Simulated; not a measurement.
# C2HCl3Sn: geometry relaxation

C2HCl3Sn, SMILES C#[C][Sn]([Cl])([Cl])[Cl], computed with RKS PBE0-D4/def2-SVP.

Figures and captions count atoms from 1; the log counts them from 0 in places.

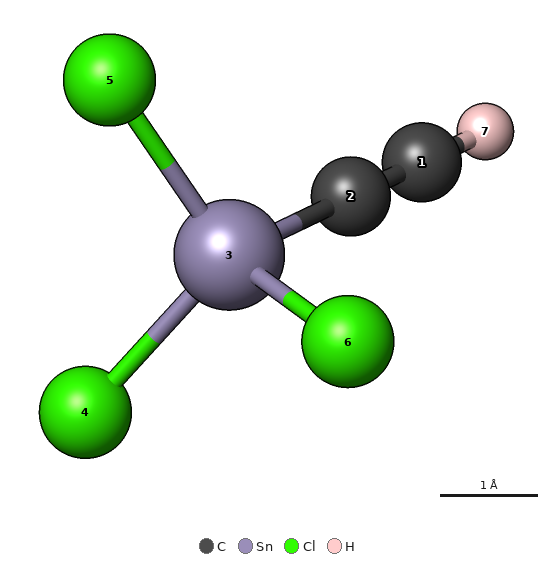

The starting structure (ball-and-stick view, seen at a tilt; atoms are numbered from 1 in the order of the input). Sticks mark near contacts. Bond lengths as drawn: Cl–Sn 2.34 Å, C–C 1.23 Å, C–H 1.08 Å and C–Sn 2.07 Å.

The input
```yaml
crystal:
  periodic: [false, false, false]
  atoms:
    - { symbol: C, position_ang: [1.647004, -1.427869, 0.633978] }
    - { symbol: C, position_ang: [0.760422, -0.651189, 0.292498] }
    - { symbol: Sn, position_ang: [-0.747012, 0.642791, -0.30161] }
    - { symbol: Cl, position_ang: [-2.591375, -0.557618, -1.109759] }
    - { symbol: Cl, position_ang: [0.012768, 2.064244, -2.004078] }
    - { symbol: Cl, position_ang: [-1.457746, 1.96347, 1.500281] }
    - { symbol: H, position_ang: [2.437237, -2.10183, 0.942989] }
basis:
  gaussian: { orbitals: def2-SVP }
hamiltonian:
  xc: pbe0
  dispersion: d4
output:
  forces: true
relax:
  f_tol: 0.003
  max_steps: 120
```

Machine: 1 thread of Intel Xeon (Granite Rapids), 96 GiB of memory available, shared host.

Launch command:
```bash
dft run input.yaml --threads 1 --pin off --max-ram 2560MiB --backend cpu --events-out ev --progress --plain --runs-dir out
```

The program's output
```
The last accepted step is kept in [file] (removed where the run ends without a failure and the disk answers)
Engine: dft, x86_64-unknown-linux-gnu
Functional definition: PBE0
  parameter a = 0.25
  parameter kappa = 0.804
  parameter beta = 0.06672455060314922
  exchange = (1 - a)*pbe_x(kappa = kappa, mu = beta*pi^2/3) + a*exact_x
  correlation = pbe_c(beta = beta)
1258 factors; integrals over basis functions are off by at most 2.2e-4 eV
mean field evaluation 1: about -45458.5005 eV, gradient 3.9e1 eV
mean field evaluation 2: about -45455.6529 eV, gradient 5.0e1 eV
mean field evaluation 4: about -45462.7889 eV, gradient 6.4e0 eV
mean field evaluation 8: about -45462.9397 eV, gradient 1.6e-1 eV
mean field evaluation 16: about -45462.9398 eV, gradient 7.6e-6 eV
mean field -45462.93979902 eV, -1670.7322217265 hartree, gradient 8.0e-6 eV, S^2 0.000000; 0 other end points of the search recorded, 0 dependent functions left out
the calculation of the forces begins
reference -45462.93982745 eV, -1670.7322227713 hartree; 43, 43 occupied and 70, 70 virtual orbitals, 1258 factors
relax step   1: F+E_penalty+E_count = -45463.17922292 eV  Δ(F+E_penalty+E_count) = +0.000e0 eV  max|allowed force component| = 6.756e-1 eV/Å  Δτ_max = 0.0000 Å  (28 SCF iters, accepted)
these checks for a lower state are left out or cut short: starts, cluster_reference, orbital_swaps, neighbouring_geometries, increment
1258 factors; integrals over basis functions are off by at most 2.2e-4 eV
mean field -45462.95814079 eV, -1670.7328957742 hartree, gradient 1.2e-5 eV, S^2 0.000000; 0 other end points of the search recorded, 0 dependent functions left out
the calculation of the forces begins
reference -45462.95816918 eV, -1670.7328968173 hartree; 43, 43 occupied and 70, 70 virtual orbitals, 1258 factors
relax step   2: F+E_penalty+E_count = -45463.20132974 eV  Δ(F+E_penalty+E_count) = -2.211e-2 eV  max|allowed force component| = 1.318e-1 eV/Å  Δτ_max = 0.0381 Å  (32 SCF iters, accepted)
these checks for a lower state are left out or cut short: starts, cluster_reference, orbital_swaps, neighbouring_geometries, increment
1258 factors; integrals over basis functions are off by at most 2.2e-4 eV
mean field -45462.96180405 eV, -1670.7330303966 hartree, gradient 1.2e-5 eV, S^2 0.000000; 0 other end points of the search recorded, 0 dependent functions left out
the calculation of the forces begins
reference -45462.96183246 eV, -1670.7330314404 hartree; 43, 43 occupied and 70, 70 virtual orbitals, 1258 factors
relax step   3: F+E_penalty+E_count = -45463.20403500 eV  Δ(F+E_penalty+E_count) = -2.705e-3 eV  max|allowed force component| = 2.464e-2 eV/Å  Δτ_max = 0.0100 Å  (33 SCF iters, accepted)
these checks for a lower state are left out or cut short: starts, cluster_reference, orbital_swaps, neighbouring_geometries, increment
1258 factors; integrals over basis functions are off by at most 2.2e-4 eV
mean field evaluation 32: about -45462.9066 eV, gradient 2.2e-1 eV
mean field -45462.96185545 eV, -1670.7330322855 hartree, gradient 3.9e-5 eV, S^2 0.000000; 0 other end points of the search recorded, 0 dependent functions left out
the calculation of the forces begins
reference -45462.96188385 eV, -1670.7330333293 hartree; 43, 43 occupied and 70, 70 virtual orbitals, 1258 factors
relax step   4: F+E_penalty+E_count = -45463.20407263 eV  Δ(F+E_penalty+E_count) = -3.763e-5 eV  max|allowed force component| = 2.075e-2 eV/Å  Δτ_max = 0.0007 Å  (21 SCF iters, accepted)
these checks for a lower state are left out or cut short: starts, cluster_reference, orbital_swaps, neighbouring_geometries, increment
1258 factors; integrals over basis functions are off by at most 2.2e-4 eV
mean field -45462.96193730 eV, -1670.7330352933 hartree, gradient 1.1e-5 eV, S^2 0.000000; 0 other end points of the search recorded, 0 dependent functions left out
the calculation of the forces begins
reference -45462.96196570 eV, -1670.7330363372 hartree; 43, 43 occupied and 70, 70 virtual orbitals, 1258 factors
relax step   5: F+E_penalty+E_count = -45463.20415951 eV  Δ(F+E_penalty+E_count) = -8.688e-5 eV  max|allowed force component| = 5.629e-4 eV/Å  Δτ_max = 0.0041 Å  (25 SCF iters, accepted)
```

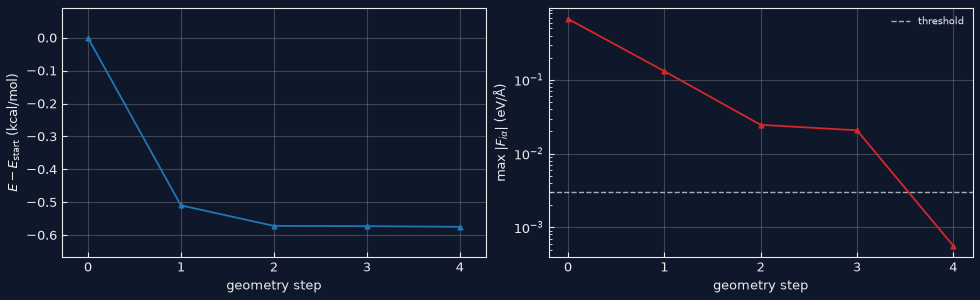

Progress of the relaxation, step by step (the first geometry is step 0 here and step 1 in the log).

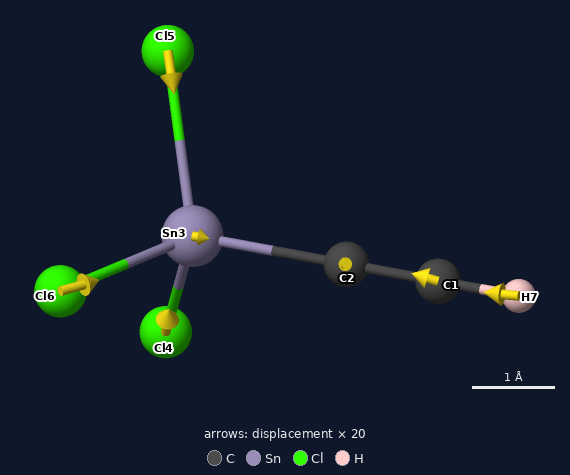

The starting structure with the displacements as yellow arrows, magnified 20 times (ball-and-stick view, seen at a tilt). The two geometries are laid on each other by the best rigid fit. The atom that moves furthest after the best rigid fit is Cl6 (0.030 Å). Largest moves by element: Cl 0.030 Å, H 0.023 Å, C 0.017 Å, Sn 0.011 Å. Distances before and after: Sn3–Cl4 2.344 → 2.320 Å, C2–Sn3 2.074 → 2.058 Å, C1–C2 1.227 → 1.215 Å, C1–H7 1.084 → 1.077 Å. The energy falls by 0.58 kcal/mol in 4 geometry steps. Largest force component: 0.68 eV/Å at the start, 0.00056 eV/Å at the end. (Atoms are counted from 1 in the order of the input.)

```
1258 factors; integrals over basis functions are off by at most 2.2e-4 eV
mean field -45462.96193730 eV, -1670.7330352933 hartree, gradient 1.1e-5 eV, S^2 0.000000; 1 other end points of the search recorded, 0 dependent functions left out
the calculation of the forces begins
reference -45462.96196570 eV, -1670.7330363372 hartree; 43, 43 occupied and 70, 70 virtual orbitals, 1258 factors
Total energy: -45463.20418791 eV, -1670.7419378392 hartree
Atom 0 at     1.637920    -1.413035     0.632574 Å, force     0.000160     0.000189     0.000197 eV/Å
Atom 1 at     0.755659    -0.652199     0.286998 Å, force     0.000142    -0.000563    -0.000114 eV/Å
Atom 2 at    -0.739454     0.635090    -0.299853 Å, force     0.000053     0.000006     0.000015 eV/Å
Atom 3 at    -2.571365    -0.542323    -1.101043 Å, force    -0.000314    -0.000033    -0.000119 eV/Å
Atom 4 at     0.004108     2.047240    -1.984200 Å, force     0.000051     0.000106    -0.000005 eV/Å
Atom 5 at    -1.445394     1.944458     1.480956 Å, force     0.000296    -0.000180     0.000038 eV/Å
Atom 6 at     2.419824    -2.087232     0.938867 Å, force    -0.000389     0.000475    -0.000013 eV/Å
Dipole moment:     0.411059    -0.354015     0.161277 e Å
```

Trajectory as extended XYZ (Å, eV, eV/Å), 5 frames, from step=1 to step=5
```
7
Properties=species:S:1:pos:R:3:forces:R:3 step=1 energy=-45463.17922
C     1.6470   -1.4279    0.6340   -0.6756   0.6445  -0.2468
C     0.7604   -0.6512    0.2925    0.6582  -0.6072   0.2431
Sn   -0.7470    0.6428   -0.3016   -0.0624   0.0584  -0.0232
Cl   -2.5914   -0.5576   -1.1098    0.2980   0.2064   0.1309
Cl    0.0128    2.0642   -2.0041   -0.1352  -0.2299   0.2804
Cl   -1.4577    1.9635    1.5003    0.1106  -0.2137  -0.3038
H     2.4372   -2.1018    0.9430   -0.1936   0.1415  -0.0806
7
Properties=species:S:1:pos:R:3:forces:R:3 step=2 energy=-45463.20133
C     1.6330   -1.4147    0.6288    0.0997  -0.0422   0.0505
C     0.7549   -0.6469    0.2898    0.0074  -0.0311  -0.0050
Sn   -0.7387    0.6357   -0.2985    0.0710  -0.0594   0.0288
Cl   -2.5615   -0.5386   -1.0968   -0.1318  -0.0879  -0.0578
Cl    0.0006    2.0412   -1.9768    0.0563   0.1021  -0.1229
Cl   -1.4456    1.9416    1.4716   -0.0499   0.0945   0.1316
H     2.4187   -2.0864    0.9362   -0.0526   0.0240  -0.0251
7
Properties=species:S:1:pos:R:3:forces:R:3 step=3 energy=-45463.20404
C     1.6357   -1.4165    0.6301    0.0246   0.0175   0.0200
C     0.7570   -0.6490    0.2902   -0.0077  -0.0156  -0.0103
Sn   -0.7393    0.6362   -0.2989    0.0055  -0.0026   0.0030
Cl   -2.5690   -0.5443   -1.1001   -0.0027  -0.0011  -0.0011
Cl    0.0045    2.0470   -1.9840    0.0005   0.0020  -0.0021
Cl   -1.4478    1.9466    1.4799   -0.0008   0.0016   0.0022
H     2.4202   -2.0880    0.9371   -0.0194  -0.0018  -0.0117
7
Properties=species:S:1:pos:R:3:forces:R:3 step=4 energy=-45463.20407
C     1.6361   -1.4160    0.6305    0.0138   0.0207   0.0143
C     0.7570   -0.6495    0.2897   -0.0079  -0.0121  -0.0093
Sn   -0.7391    0.6359   -0.2990    0.0007   0.0011   0.0009
Cl   -2.5693   -0.5442   -1.1002    0.0004   0.0006   0.0002
Cl    0.0043    2.0472   -1.9841   -0.0004  -0.0004   0.0006
Cl   -1.4475    1.9464    1.4801    0.0005  -0.0006  -0.0005
H     2.4198   -2.0879    0.9373   -0.0071  -0.0093  -0.0063
7
Properties=species:S:1:pos:R:3:forces:R:3 step=5 energy=-45463.20416
C     1.6379   -1.4130    0.6326    0.0002   0.0002   0.0002
C     0.7557   -0.6522    0.2870    0.0001  -0.0006  -0.0001
Sn   -0.7395    0.6351   -0.2999    0.0001   0.0000   0.0000
Cl   -2.5714   -0.5423   -1.1010   -0.0003   0.0000  -0.0001
Cl    0.0041    2.0472   -1.9842    0.0001   0.0001   0.0000
Cl   -1.4454    1.9445    1.4810    0.0003  -0.0002   0.0000
H     2.4198   -2.0872    0.9389   -0.0004   0.0005   0.0000
```

Summary

```tsv
quantity	value
outcome	converged
total energy	−45463.2042 eV
mean-field energy	−45462.9620 eV
largest force (length of the vector) at the end	0.001 eV/Å
wall time	25 s
peak memory	0.32 GiB
```
